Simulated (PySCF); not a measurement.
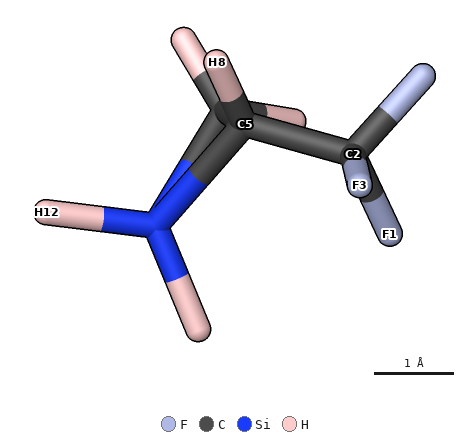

*The structure as given in the input (stick view, seen at a tilt; atoms are numbered from 1 in the order of the input).*

## Excited-state calculation, with input and output: C3H5F3Si

- system: C3H5F3Si, SMILES FC(F)(F)[C@H]1C[SiH2]1
- method: TDDFT PW91/def2-SVPD, vertical, gas phase, core orbitals frozen in the response (PySCF 2.14.0)

The geometry comes from this level: GFN2-xTB. It belongs to a series of runs on one base structure; here: PW91/def2-SVPD; 12 states.

**Input**
```
{"job": {"kind": "uv", "xc": "PW91", "basis": "def2-SVPD", "nstates": 12, "ntriplets": 5, "tda": false}, "charge": 0, "multiplicity": 1}
F      0.871524    -0.774329    -1.586264
C      1.309233    -0.545854    -0.332267
F      1.790421    -1.725562     0.111079
F      2.387907     0.257313    -0.466117
C      0.256680     0.007898     0.552675
C     -0.545197     1.184384    -0.034277
Si    -1.562419    -0.383538     0.178271
H      0.635027     0.130824     1.559570
H     -0.671934     2.027358     0.630152
H     -0.234564     1.504619    -1.019573
H     -1.835655    -1.208816    -0.977746
H     -2.399826    -0.474983     1.358470
```

The first line tells a small driver script what to run in PySCF; the rest is the geometry in Å.

Launched with:
```bash
OMP_NUM_THREADS=1 python <driver script> task.json out
```

**What the program printed**
```
coarse grid: 11240 points
cycle   1  E = -705.5224973924  dE =  8.769e-01  |g| = 9.003e-01  |ddm| = 4.646e+00
cycle   2  E = -705.1038264132  dE =  4.187e-01  |g| = 1.706e+00  |ddm| = 2.393e+00
cycle   3  E = -705.6799296462  dE = -5.761e-01  |g| = 8.169e-02  |ddm| = 1.607e+00
cycle   4  E = -705.6807949373  dE = -8.653e-04  |g| = 7.246e-02  |ddm| = 2.338e-01
cycle   5  E = -705.6820355769  dE = -1.241e-03  |g| = 1.554e-02  |ddm| = 8.855e-02
cycle   6  E = -705.6820774025  dE = -4.183e-05  |g| = 5.208e-03  |ddm| = 2.139e-02
cycle   7  E = -705.6820835647  dE = -6.162e-06  |g| = 1.090e-03  |ddm| = 8.135e-03
final grid: 107224 points
cycle   8  E = -705.8029402377  dE = -4.279e-05  |g| = 1.233e-02  |ddm| = 1.415e-01
cycle   9  E = -705.8028334089  dE =  1.068e-04  |g| = 2.526e-02  |ddm| = 3.676e-02
cycle  10  E = -705.8029715638  dE = -1.382e-04  |g| = 1.146e-03  |ddm| = 2.659e-02
cycle  11  E = -705.8029720045  dE = -4.407e-07  |g| = 5.386e-04  |ddm| = 2.479e-03
cycle  12  E = -705.8029720671  dE = -6.256e-08  |g| = 9.721e-05  |ddm| = 5.970e-04
cycle  13  E = -705.8029720688  dE = -1.774e-09  |g| = 4.251e-05  |ddm| = 1.751e-04
cycle  14  E = -705.8029720692  dE = -3.254e-10  |g| = 1.233e-05  |ddm| = 5.743e-05
```

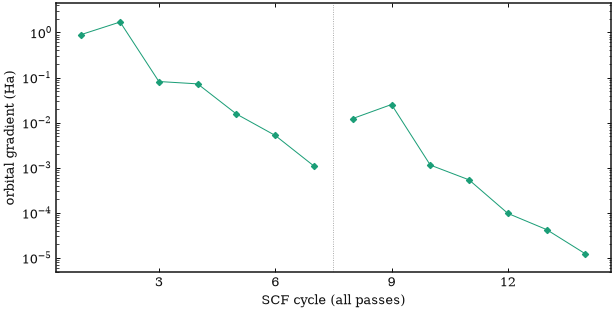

*Convergence of the self-consistent field: orbital gradient against the SCF cycle. The dotted line marks the change from a coarse to the final integration grid.*

The first 7 cycles use a coarse grid, the final grid takes over at cycle 8, and the field converges after 14 cycles in all.

```
converged SCF energy = -705.8029720692

Static polarisability (au): isotropic 67.054, principal 58.365 63.882 78.916

Singlet excitations
state   eV       nm        f      main configurations
  1   6.1883    200.4   0.18345   H->L 0.91
  2   6.2060    199.8   0.00182   H->L+1 0.98
  3   6.6393    186.7   0.01420   H->L+2 0.89
  4   6.8182    181.8   0.00572   H->L+3 0.75, H-1->L 0.14
  5   6.9974    177.2   0.01668   H-1->L 0.65, H->L+3 0.20, H->L+4 0.11
  6   7.1012    174.6   0.01084   H->L+4 0.81, H-1->L 0.14
  7   7.4925    165.5   0.00159   H->L+5 0.91
  8   7.5441    164.3   0.00058   H-1->L+1 0.98
  9   7.8606    157.7   0.00739   H->L+6 0.88
 10   7.9846    155.3   0.00600   H-2->L 0.78, H-3->L 0.10
 11   8.0299    154.4   0.07609   H-1->L+2 0.65, H-1->L+3 0.12, H-2->L 0.11
 12   8.1193    152.7   0.00999   H-3->L 0.74, H-1->L+3 0.08

Triplet excitations (Tamm-Dancoff, eV): 4.8156 5.9965 6.1665 6.4445 6.5853
```

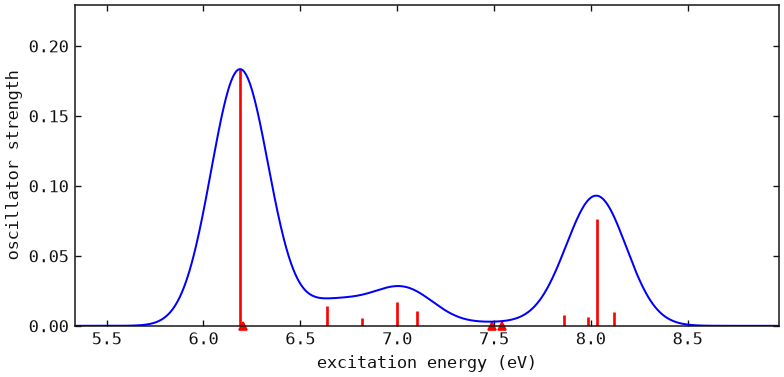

*Computed excitations as sticks (degenerate states added up, dark ones marked on the axis), with a Gaussian envelope of 0.35 eV full width at half maximum, scaled to the tallest.*

Of the 12 states the lowest lies at 6.19 eV (f = 0.183); the strongest line is at 6.19 eV, or 200 nm (f = 0.183).

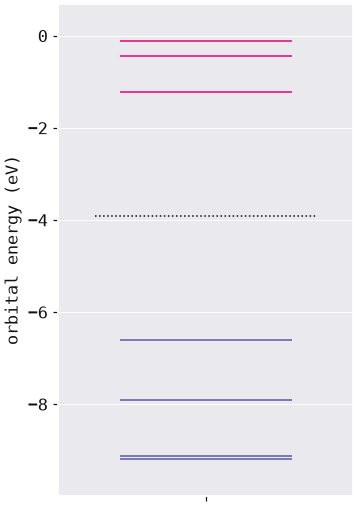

*Orbital energies near the frontier; the dotted line parts filled from empty levels, and levels within 0.02 eV of each other stand side by side.*

Highest filled −6.60 eV, lowest empty −1.22 eV, 5.38 eV apart.

**Summary**

| quantity | value |
| --- | --- |
| outcome | converged |
| total energy | −705.802972 hartree |
| HOMO | −6.60 eV |
| LUMO | −1.22 eV |
| dipole moment | 2.94 D |
| mean polarisability | 67.05 a.u. |
| lowest singlet excitation | 6.19 eV |
| hardware | 1 CPU thread, shared host |
| wall time | 29 s |
| peak memory | 0.61 GiB |

Settings chosen away from the usual ones: PW91/def2-SVPD; 12 states.

Hardware: one thread of Arm Neoverse V2. The machine was shared with other jobs.
